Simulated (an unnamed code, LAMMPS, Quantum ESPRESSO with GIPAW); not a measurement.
# From 29Si NMR to local structure in Si7Zn5O19

The model is a silicate glass of 31 atoms, Si7Zn5O19, relaxed by DFT. Its 29Si parameters were calculated by GIPAW (PBE, shifts against TMS).

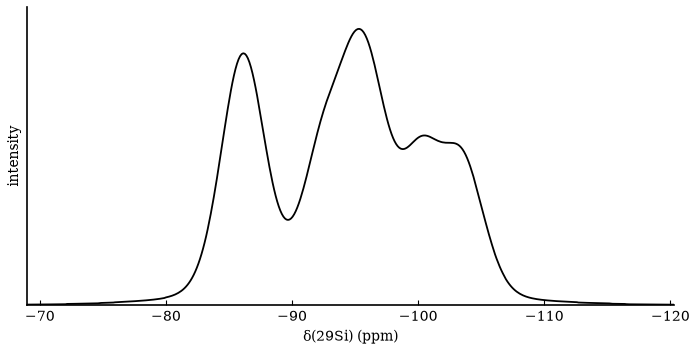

Simulated spectrum: 29Si MAS at 10 kHz, 9.4 T (79.6 MHz), lines broadened by 4 ppm; rigid lattice, with dipolar and J couplings left out. Well-separated maxima, weaker and overlapping ones left out (ppm: height): -86.1: 0.91, -95.3: 1.00.

```csv
line,δ_iso (ppm),span on the shift scale (ppm)
1,-85.7,40.6
2,-86.6,64.1
3,-92.4,57.9
4,-95.0,34.3
5,-96.2,55.5
6,-100.2,28.2
7,-103.6,32.7
```

Which structural unit stands behind each line?

In the model: Q2: lines 1, 2, 3, 5; Q3: lines 4, 6; Q4: line 7. Some classes lie closer than the error of the calculation, or overlap, so these parameters alone don't settle every line.

```csv
atom,surroundings,further,mean bond (Å),bridge angle (°),δ_iso (ppm)
Si3,Q2,next 2 Si,1.638,139,-85.7
Si5,Q2,next 2 Si,1.651,133,-86.6
Si7,Q2,next 2 Si,1.644,151,-92.4
Si6,Q3,next 3 Si,1.636,139,-95.0
Si2,Q2,next 2 Si,1.642,148,-96.2
Si4,Q3,next 3 Si,1.635,150,-100.2
Si1,Q4,next 4 Si,1.634,141,-103.6
```

The mean 29Si shift falls with the number of bridging anions, by 6 to 7 ppm per bridge from Q2 to Q4, the order on which Qn assignments rest, though with so few atoms angles weigh in as well. The shares of structural units belong to this one small cell, cooled at 50 K/ps, and are not those of a real glass. The k mesh (2×2×2, shifted) is coarse and was not converged for this cell. The reference line of 29Si has a scatter of 1.4 ppm.

Wall times in the study that this comes from, which may hold more runs than are used here (PBE, Zn5Si7O19, 31 atoms, k-mesh 2×2×2, cutoff 50 Ry), all on 4 MPI ranks of Arm Neoverse V1, shared host:

| program | run | wall time |
| --- | --- | --- |
| Quantum ESPRESSO's pw.x | SCF | 4.6 min |
| Quantum ESPRESSO's gipaw.x | NMR shieldings | 57 min |

Each time is that of one step. Some steps read the files of earlier runs, which need not all be listed here.

[Logs are printed without paths, hosts, clocks, repeated set-up lines and the standing remarks that a program may print on its own settings, such as how far it seeks lower states.]

[Hosts, paths, dates, database ids (printed as entryN), source tags and the programs' standing remarks are cut or masked in the printed files.]

[Where a shifted k mesh is named, it is that of the shielding runs; field gradients and relaxations by the unnamed code can have run on the unshifted mesh.]

[This study's Quantum ESPRESSO runs used a patched development version (8.0dev).]
